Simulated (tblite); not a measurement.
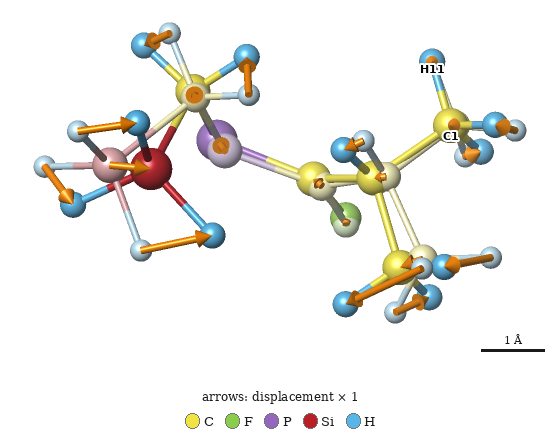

This is a relaxation of C5H12FPSi. The starting structure is drawn faded, the final one solid; orange arrows show the displacements, at their true length. The two geometries are superimposed by the best rigid fit.

A ball-and-stick model, seen at a tilt.

Level of theory: tblite, GFN2-xTB geometry optimisation, gas phase. 

Which element moves most?

Answer. Hydrogen: up to 1.62 Å, against 0.68 Å for silicon.

What did the optimiser do to the structure, and how much energy did it gain?

Answer. After 152 geometry steps the energy has fallen by 18.8 kcal/mol. An H atom moves most after the best rigid fit: 1.62 Å. Largest moves by element: H 1.62 Å, Si 0.68 Å, P 0.49 Å, C 0.41 Å, F 0.12 Å. Near-neighbour distances that change, for instance: C–H 1.121 → 1.088 Å, C–C 1.500 → 1.531 Å, C–P 1.657 → 1.680 Å, C–Si 1.891 → 1.912 Å. Bond angles that change, for instance: C–P–C 116.6° → 103.1°, C–C–P 124.5° → 134.1°, P–C–Si 104.3° → 113.1°. Groups turn about C–C by about 60°, C–P by about 35°. Cost: 1.1 s on 1 thread of Arm Neoverse V2, with other jobs on the host.
